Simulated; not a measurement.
## C10H5Cl: molecular dynamics (part 1 of 4)

System: C10H5Cl (slab, 32 atoms in the cell).
Method: DFT LDA, scalar-relativistic, plane waves, PAW, PAW set soft_1, no spin polarisation.

The input holds or restrains some coordinates. It belongs to a series of runs on one base structure; here: dynamics from the start.

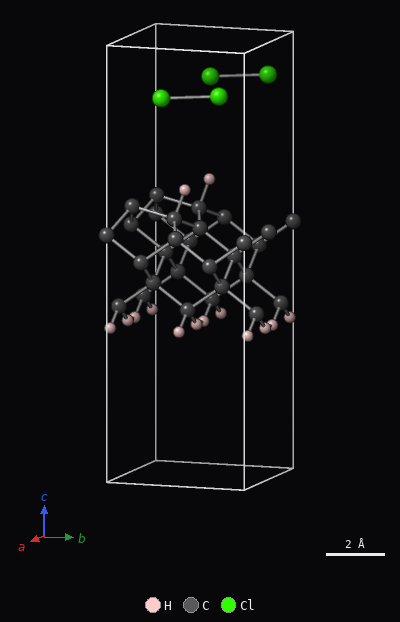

Fig. 1: The input geometry (ball-and-stick view of the cell of the calculation, with the vacuum cut short, seen slightly off an axis). An atom can appear more than once, as a periodic image.

### Key numbers

| quantity | value |
| --- | --- |
| outcome | finished |
| mean temperature over the second half | 1571 K |
| trajectory | 290 steps, 145 fs |
| ensemble | nve |
| time step | 0.5 fs |
| electrons treated | 104 |
| potential energy (free energy of the electrons) (last step) | −7082.6471 eV |
| Fermi energy (last step) | 0.603 eV |
| largest force (length of the vector) (last step), held atoms and coordinates included | 10.315 eV/Å |
| hardware | 1 thread of Arm Neoverse V2, 24 GiB of memory available, shared host |
| wall time | 22 min |
| peak memory | 0.68 GiB |

The program warns: the PAW datasets were made with another functional. The input asks for low accuracy. The k-point mesh may be coarse for a cell of this size, so the results may not be converged. So short a trajectory is not equilibrated.

### Input file
```yaml
accuracy: low
crystal:
  lattice:
    - [5.048742, 0.0, 0.0]
    - [0.0, 5.048742, 0.0]
    - [0.0, 0.0, 18.835561]
  atoms:
    - { symbol: H, position: [0.4277868, 0.0, 0.0530911] }
    - { symbol: H, position: [0.0722132, 0.0, 0.0530911] }
    - { symbol: H, position: [0.9277868, 0.0, 0.0530911] }
    - { symbol: H, position: [0.5722132, 0.0, 0.0530911] }
    - { symbol: H, position: [0.4277868, 0.5, 0.0530911] }
    - { symbol: H, position: [0.0722132, 0.5, 0.0530911] }
    - { symbol: H, position: [0.9277868, 0.5, 0.0530911] }
    - { symbol: H, position: [0.5722132, 0.5, 0.0530911] }
    - { symbol: C, position: [0.25, 0.0, 0.086788] }
    - { symbol: C, position: [0.75, 0.0, 0.086788] }
    - { symbol: C, position: [0.25, 0.5, 0.086788] }
    - { symbol: C, position: [0.75, 0.5, 0.086788] }
    - { symbol: C, position: [0.25, 0.25, 0.1341717] }
    - { symbol: C, position: [0.75, 0.25, 0.1341717] }
    - { symbol: C, position: [0.25, 0.75, 0.1341717] }
    - { symbol: C, position: [0.75, 0.75, 0.1341717] }
    - { symbol: C, position: [0.0, 0.25, 0.1815555] }
    - { symbol: C, position: [0.5, 0.25, 0.1815555] }
    - { symbol: C, position: [0.0, 0.75, 0.1815555] }
    - { symbol: C, position: [0.5, 0.75, 0.1815555] }
    - { symbol: C, position: [0.0, 0.0, 0.2289393] }
    - { symbol: C, position: [0.5, 0.0, 0.2289393] }
    - { symbol: C, position: [0.0, 0.5, 0.2289393] }
    - { symbol: C, position: [0.5, 0.5, 0.2289393] }
    - { symbol: C, position: [0.25, 0.0969069, 0.2741994] }
    - { symbol: C, position: [0.75, 0.0969069, 0.2741994] }
    - { symbol: C, position: [0.25, 0.4030931, 0.2550866] }
    - { symbol: C, position: [0.75, 0.4030931, 0.2550866] }
    - { symbol: H, position: [0.25, 0.4791182, 0.3098161] }
    - { symbol: H, position: [0.75, 0.4791182, 0.3098161] }
    - { symbol: Cl, position: [0.0397309, 0.4105804, 0.4910015] }
    - { symbol: Cl, position: [-0.1106982, 0.7770454, 0.4936561] }
basis:
  ecutwfc: 420.0
kpoints:
  mp_grid: { grid: [2, 2, 1] }
hamiltonian:
  xc: lda
  pseudopotentials: { kind: paw, paw: { folder: soft_1 } }
scf:
  occupations: { method: fermi_dirac, width: 0.05 }
  lower_state_search: "off"
md:
  timestep: 0.5
  n_steps: 290
  ensemble: nve
  initial_velocities: zero
  seed: 249809
  initial_site_velocities:
    - { site: 30, velocity: [0.0, 0.0, -0.005217] }
    - { site: 31, velocity: [0.0, 0.0, -0.005217] }
  constraints: [{ sites: [0, 1, 2, 3, 4, 5, 6, 7, 8, 9, 10, 11, 12, 13, 14, 15] }]
```

Launched with:
```bash
dft run input.yaml --threads 1 --pin off --max-ram 3072MiB --backend cpu --events-out ev --progress --plain --runs-dir out
```

### What the program printed
```
Warning: md: disabling space-group detection — thermal motion breaks the input geometry's symmetry, so no spatial operation reduces the k-mesh or symmetrises the density; time reversal is kept, so that k and −k are solved as one point where they differ and the mesh holds both, and exact exchange and, on two spinor components, a DFT+U term hold to it where the run has them: on two components no moment then forms, and a state that bears one, which a typed moment (crystal.atoms[].spin; refused beside efield: under a hybrid functional) reaches, can lie lower, under hf by electronvolts; crystal.symmetry.detect: false (a key that needs symmetry detection or time reversal refuses this as the deck is read) with time_reversal: false beside it drops time reversal too
Warning: [file] the record states the generating functional pbe (its physics header spells it `PBE`), which answers neither for hamiltonian.xc's functional nor for the lda family's — results may be inconsistent (PPs are generated against a specific XC)
Warning: [file] the record states the generating functional pbe (its physics header spells it `PBE`), which answers neither for hamiltonian.xc's functional nor for the lda family's — results may be inconsistent (PPs are generated against a specific XC)
Warning: [file] the record states the generating functional pbe (its physics header spells it `PBE`), which answers neither for hamiltonian.xc's functional nor for the lda family's — results may be inconsistent (PPs are generated against a specific XC)
Engine: dft, aarch64-unknown-linux-gnu
Pseudopotentials: kind: paw
Pseudopotential: H, paw, valence charge 1, recommended cutoff 420 eV (normal), [file]
Pseudopotential: C, paw, valence charge 4, recommended cutoff 420 eV (normal), [file]
Pseudopotential: Cl, paw, valence charge 7, recommended cutoff 420 eV (normal), [file]
Functional definition: SPW92
  exchange = slater_x
  correlation = pw_c
Crystal: 32 atoms, lattice volume = 480.115 Å³
Basis set: ecut = 420 eV, 9411 PW (Γ)
Bands: 84, of which v1, the nominal top of the filled ones, is band 52 counted from 1 (51 counted from 0)
Symmetry: 1 space group operations
k-points: 4
Non-local potential: H, projectors of the file, l = 0: 2, l = 1: 1
Non-local potential: C, projectors of the file, l = 0: 2, l = 1: 2, l = 2: 1
Non-local potential: Cl, projectors of the file, l = 0: 2, l = 1: 2, l = 2: 1
PAW form: soft (Blöchl's): semilocal exchange-correlation on the pseudo side does not see the compensation charge
PAW frozen core: C, regenerated for the run's functional, and the local potential with it (the file was generated under x = pbe(κ = 0.804, μ = 0.2195149727645171), c = pbe(β = 0.06672455060314922))
PAW frozen core: Cl, regenerated for the run's functional, and the local potential with it (the file was generated under x = pbe(κ = 0.804, μ = 0.2195149727645171), c = pbe(β = 0.06672455060314922))
PAW one-centre angular grid: H, 110 points (default); XC on 64 Gauss nodes
PAW one-centre angular grid: C, 110 points (default); XC on 64 Gauss nodes
PAW one-centre angular grid: Cl, 110 points (default); XC on 64 Gauss nodes
Initial wavefunctions: pseudopotential atomic-orbital guess
Functional: x = slater, c = lda
SCF iter   1: F=—  HF=-7095.337765 eV  |F-HF|=—  |Δ(HF+E_count)|=         —  Δρ=9.46e-2  dr2=8.96e1  ethr=3.10e-3  ⟨swp⟩=7.8  Hψ=1820  notcnv=0  defer=68
preconditioner: auto → LDOS  [insulator: Δε(μ)=0.251 eV  Ē_g=16.077 eV  σ=0.050 eV  W_gap=0.85  n_scr=84 (ndim 8)  ℏωp=17.3 eV  f_vac=0.486  D(μ)=3.95/eV (n_scr^D=6)  ε∞_Penn≈2.2  β→1.0]
SCF iter   2: F=—  HF=-7102.358989 eV  |F-HF|=—  |Δ(HF+E_count)|=    7.02e0  Δρ=8.79e-2  dr2=1.83e2  ethr=3.10e-3  ⟨swp⟩=7.2  Hψ=904  notcnv=0  defer=94
SCF iter   3: F=—  HF=-7080.551781 eV  |F-HF|=—  |Δ(HF+E_count)|=    2.18e1  Δρ=2.32e-2  dr2=4.70e0  ethr=3.10e-3  ⟨swp⟩=4.5  Hψ=834  notcnv=0  defer=92
SCF iter   4: F=—  HF=-7079.886752 eV  |F-HF|=—  |Δ(HF+E_count)|=   6.65e-1  Δρ=7.87e-3  dr2=3.79e-1  ethr=3.10e-3  ⟨swp⟩=2.8  Hψ=556  notcnv=0  defer=101
SCF iter   5: F=—  HF=-7079.834544 eV  |F-HF|=—  |Δ(HF+E_count)|=   5.22e-2  Δρ=3.07e-3  dr2=7.05e-2  ethr=3.64e-4  ⟨swp⟩=2.8  Hψ=584  notcnv=0  defer=97
SCF iter   6: F=—  HF=-7079.825003 eV  |F-HF|=—  |Δ(HF+E_count)|=   9.54e-3  Δρ=1.75e-3  dr2=3.24e-2  ethr=6.78e-5  ⟨swp⟩=2.0  Hψ=418  notcnv=0  defer=97
SCF iter   7: F=—  HF=-7079.821889 eV  |F-HF|=—  |Δ(HF+E_count)|=   3.11e-3  Δρ=1.18e-3  dr2=1.06e-2  ethr=3.11e-5  ⟨swp⟩=3.5  Hψ=380  notcnv=0  defer=97
SCF iter   8: F=—  HF=-7079.820727 eV  |F-HF|=—  |Δ(HF+E_count)|=   1.16e-3  Δρ=6.20e-4  dr2=2.97e-3  ethr=1.02e-5  ⟨swp⟩=2.5  Hψ=391  notcnv=0  defer=97
SCF iter   9: F=—  HF=-7079.820240 eV  |F-HF|=—  |Δ(HF+E_count)|=   4.87e-4  Δρ=2.94e-4  dr2=1.15e-3  ethr=2.85e-6  ⟨swp⟩=2.5  Hψ=427  notcnv=0  defer=97
SCF iter  10: F=—  HF=-7079.820198 eV  |F-HF|=—  |Δ(HF+E_count)|=   4.20e-5  Δρ=1.94e-4  dr2=3.16e-4  ethr=1.11e-6  ⟨swp⟩=2.0  Hψ=335  notcnv=0  defer=97
SCF iter  11: F=—  HF=-7079.820188 eV  |F-HF|=—  |Δ(HF+E_count)|=   9.96e-6  Δρ=1.05e-4  dr2=8.66e-5  ethr=3.04e-7  ⟨swp⟩=2.0  Hψ=298  notcnv=0  defer=97
SCF iter  12: F=—  HF=-7079.820184 eV  |F-HF|=—  |Δ(HF+E_count)|=   3.61e-6  Δρ=6.04e-5  dr2=3.18e-5  ethr=8.33e-8  ⟨swp⟩=2.0  Hψ=347  notcnv=0  defer=97
SCF iter  13: F=—  HF=-7079.820107 eV  |F-HF|=—  |Δ(HF+E_count)|=   7.66e-5  Δρ=3.72e-5  dr2=1.02e-5  ethr=3.06e-8  ⟨swp⟩=2.0  Hψ=392  notcnv=0  defer=97
SCF iter  14: F=—  HF=-7079.820107 eV  |F-HF|=—  |Δ(HF+E_count)|=   1.41e-7  Δρ=2.12e-5  dr2=2.86e-6  ethr=9.76e-9  ⟨swp⟩=2.2  Hψ=432  notcnv=0  defer=97
SCF iter  15: F=—  HF=-7079.820107 eV  |F-HF|=—  |Δ(HF+E_count)|=   2.45e-7  Δρ=9.49e-6  dr2=6.08e-7  ethr=2.75e-9  ⟨swp⟩=2.2  Hψ=429  notcnv=0  defer=97
SCF iter  16: F=—  HF=-7079.820107 eV  |F-HF|=—  |Δ(HF+E_count)|=   7.39e-8  Δρ=5.11e-6  dr2=1.70e-7  ethr=5.84e-10  ⟨swp⟩=2.0  Hψ=407  notcnv=0  defer=97
SCF iter  17: F=—  HF=-7079.820107 eV  |F-HF|=—  |Δ(HF+E_count)|=   6.32e-8  Δρ=2.46e-6  dr2=4.28e-8  ethr=1.63e-10  ⟨swp⟩=2.2  Hψ=369  notcnv=0  defer=97
SCF iter  18: F=-7079.820107 eV  HF=-7079.820107 eV  |F-HF|=2.32e-9  |Δ(HF+E_count)|=   4.36e-9  Δρ=1.06e-6  dr2=6.53e-9  ethr=3.08e-11  ⟨swp⟩=4.8  Hψ=985  notcnv=0
SCF 1 converged in 18 iterations: F = -7079.820107 eV  dr2 = 6.53e-9
  greatest PAW one-centre occupation: 0.903 electrons in one spin orbital (limit 2), on the Cl atom at site 31 (counted from 0), in its partial waves of l = 0
md step     0: t =     0.00 fs  T =    48.4 K  F+E_penalty+E_count = -7079.82010737 eV  E_kin = 0.099999 eV  conserved = -7079.72010815 eV  (18 SCF iters)
Initial density: handed on by an earlier stage of this run
Initial wavefunctions: those handed on with the density
iter 1 solved again at ethr=4.68e-7 eV; its pass at ethr=3.10e-3 eV (dr2=4.87e-4 eV) is discarded
SCF iter   1: F=—  HF=-7079.867581 eV  |F-HF|=—  |Δ(HF+E_count)|=         —  Δρ=1.95e-4  dr2=3.63e-4  ethr=4.68e-7  ⟨swp⟩=7.5  Hψ=1841  notcnv=0  defer=3
preconditioner: auto → LDOS  [metal: Δε(μ)=0.072 eV  Ē_g=14.835 eV  σ=0.050 eV  W_gap=0.34  n_scr=84 (ndim 8)  ℏωp=17.3 eV  f_vac=0.515  D(μ)=15.18/eV (n_scr^D=102)  β→1.0]
SCF iter   2: F=—  HF=-7079.867562 eV  |F-HF|=—  |Δ(HF+E_count)|=   1.91e-5  Δρ=8.07e-5  dr2=7.42e-5  ethr=3.49e-7  ⟨swp⟩=2.0  Hψ=429  notcnv=0  defer=3
SCF iter   3: F=—  HF=-7079.867554 eV  |F-HF|=—  |Δ(HF+E_count)|=   8.53e-6  Δρ=5.53e-5  dr2=3.22e-5  ethr=7.14e-8  ⟨swp⟩=2.5  Hψ=472  notcnv=0  defer=3
SCF iter   4: F=—  HF=-7079.867540 eV  |F-HF|=—  |Δ(HF+E_count)|=   1.34e-5  Δρ=2.12e-5  dr2=4.70e-6  ethr=3.09e-8  ⟨swp⟩=2.5  Hψ=435  notcnv=0  defer=3
SCF iter   5: F=—  HF=-7079.867476 eV  |F-HF|=—  |Δ(HF+E_count)|=   6.42e-5  Δρ=1.31e-5  dr2=1.51e-6  ethr=4.52e-9  ⟨swp⟩=2.0  Hψ=405  notcnv=0  defer=3
[...]
md step     1: t =     0.50 fs  T =    71.2 K  F+E_penalty+E_count = -7079.86747605 eV  E_kin = 0.147257 eV  conserved = -7079.72021874 eV  (8 SCF iters)
[... from here on the SCF iterations and repeated set-up lines of each step are left out, up to the last step ...]
md step     2: t =     1.00 fs  T =   138.6 K  F+E_penalty+E_count = -7080.00725207 eV  E_kin = 0.286707 eV  conserved = -7079.72054474 eV  (9 SCF iters)
md step     3: t =     1.50 fs  T =   248.1 K  F+E_penalty+E_count = -7080.23424613 eV  E_kin = 0.513177 eV  conserved = -7079.72106892 eV  (10 SCF iters)
md step     4: t =     2.00 fs  T =   395.7 K  F+E_penalty+E_count = -7080.54012802 eV  E_kin = 0.818362 eV  conserved = -7079.72176644 eV  (11 SCF iters)
md step     5: t =     2.50 fs  T =   576.0 K  F+E_penalty+E_count = -7080.91383441 eV  E_kin = 1.191225 eV  conserved = -7079.72260965 eV  (4 SCF iters)
md step     6: t =     3.00 fs  T =   782.6 K  F+E_penalty+E_count = -7081.34202774 eV  E_kin = 1.618457 eV  conserved = -7079.72357094 eV  (4 SCF iters)
md step     7: t =     3.50 fs  T =  1008.1 K  F+E_penalty+E_count = -7081.80955213 eV  E_kin = 2.084928 eV  conserved = -7079.72462423 eV  (4 SCF iters)
md step     8: t =     4.00 fs  T =  1244.6 K  F+E_penalty+E_count = -7082.29986727 eV  E_kin = 2.574124 eV  conserved = -7079.72574315 eV  (4 SCF iters)
md step     9: t =     4.50 fs  T =  1483.7 K  F+E_penalty+E_count = -7082.79547690 eV  E_kin = 3.068579 eV  conserved = -7079.72689777 eV  (3 SCF iters)
md step    10: t =     5.00 fs  T =  1716.7 K  F+E_penalty+E_count = -7083.27839004 eV  E_kin = 3.550337 eV  conserved = -7079.72805325 eV  (11 SCF iters)
md step    11: t =     5.50 fs  T =  1934.8 K  F+E_penalty+E_count = -7083.73065387 eV  E_kin = 4.001486 eV  conserved = -7079.72916794 eV  (4 SCF iters)
md step    12: t =     6.00 fs  T =  2129.8 K  F+E_penalty+E_count = -7084.13498276 eV  E_kin = 4.404790 eV  conserved = -7079.73019285 eV  (4 SCF iters)
md step    13: t =     6.50 fs  T =  2294.0 K  F+E_penalty+E_count = -7084.47549026 eV  E_kin = 4.744415 eV  conserved = -7079.73107495 eV  (5 SCF iters)
md step    14: t =     7.00 fs  T =  2420.9 K  F+E_penalty+E_count = -7084.73850908 eV  E_kin = 5.006751 eV  conserved = -7079.73175796 eV  (5 SCF iters)
md step    15: t =     7.50 fs  T =  2505.3 K  F+E_penalty+E_count = -7084.91346446 eV  E_kin = 5.181280 eV  conserved = -7079.73218446 eV  (3 SCF iters)
md step    16: t =     8.00 fs  T =  2544.0 K  F+E_penalty+E_count = -7084.99373948 eV  E_kin = 5.261433 eV  conserved = -7079.73230627 eV  (4 SCF iters)
md step    17: t =     8.50 fs  T =  2536.2 K  F+E_penalty+E_count = -7084.97740861 eV  E_kin = 5.245311 eV  conserved = -7079.73209752 eV  (6 SCF iters)
md step    18: t =     9.00 fs  T =  2483.4 K  F+E_penalty+E_count = -7084.86764564 eV  E_kin = 5.136080 eV  conserved = -7079.73156536 eV  (5 SCF iters)
md step    19: t =     9.50 fs  T =  2389.5 K  F+E_penalty+E_count = -7084.67261816 eV  E_kin = 4.941862 eV  conserved = -7079.73075620 eV  (4 SCF iters)
md step    20: t =    10.00 fs  T =  2260.5 K  F+E_penalty+E_count = -7084.40476891 eV  E_kin = 4.675017 eV  conserved = -7079.72975200 eV  (12 SCF iters)
md step    21: t =    10.50 fs  T =  2103.7 K  F+E_penalty+E_count = -7084.07953903 eV  E_kin = 4.350883 eV  conserved = -7079.72865588 eV  (5 SCF iters)
md step    22: t =    11.00 fs  T =  1927.4 K  F+E_penalty+E_count = -7083.71379298 eV  E_kin = 3.986227 eV  conserved = -7079.72756597 eV  (4 SCF iters)
md step    23: t =    11.50 fs  T =  1739.6 K  F+E_penalty+E_count = -7083.32435220 eV  E_kin = 3.597805 eV  conserved = -7079.72654736 eV  (4 SCF iters)
md step    24: t =    12.00 fs  T =  1547.9 K  F+E_penalty+E_count = -7082.92700853 eV  E_kin = 3.201386 eV  conserved = -7079.72562238 eV  (4 SCF iters)
md step    25: t =    12.50 fs  T =  1359.4 K  F+E_penalty+E_count = -7082.53615228 eV  E_kin = 2.811368 eV  conserved = -7079.72478394 eV  (5 SCF iters)
md step    26: t =    13.00 fs  T =  1180.2 K  F+E_penalty+E_count = -7082.16486112 eV  E_kin = 2.440844 eV  conserved = -7079.72401677 eV  (4 SCF iters)
md step    27: t =    13.50 fs  T =  1016.3 K  F+E_penalty+E_count = -7081.82512935 eV  E_kin = 2.101814 eV  conserved = -7079.72331515 eV  (4 SCF iters)
md step    28: t =    14.00 fs  T =   872.9 K  F+E_penalty+E_count = -7081.52794956 eV  E_kin = 1.805259 eV  conserved = -7079.72269069 eV  (4 SCF iters)
md step    29: t =    14.50 fs  T =   754.8 K  F+E_penalty+E_count = -7081.28312335 eV  E_kin = 1.560954 eV  conserved = -7079.72216958 eV  (4 SCF iters)
md step    30: t =    15.00 fs  T =   665.8 K  F+E_penalty+E_count = -7081.09884622 eV  E_kin = 1.377062 eV  conserved = -7079.72178422 eV  (12 SCF iters)
md step    31: t =    15.50 fs  T =   609.1 K  F+E_penalty+E_count = -7080.98119923 eV  E_kin = 1.259637 eV  conserved = -7079.72156244 eV  (4 SCF iters)
md step    32: t =    16.00 fs  T =   586.1 K  F+E_penalty+E_count = -7080.93368494 eV  E_kin = 1.212162 eV  conserved = -7079.72152341 eV  (4 SCF iters)
md step    33: t =    16.50 fs  T =   597.3 K  F+E_penalty+E_count = -7080.95690125 eV  E_kin = 1.235225 eV  conserved = -7079.72167590 eV  (3 SCF iters)
md step    34: t =    17.00 fs  T =   641.3 K  F+E_penalty+E_count = -7081.04839959 eV  E_kin = 1.326383 eV  conserved = -7079.72201669 eV  (5 SCF iters)
```
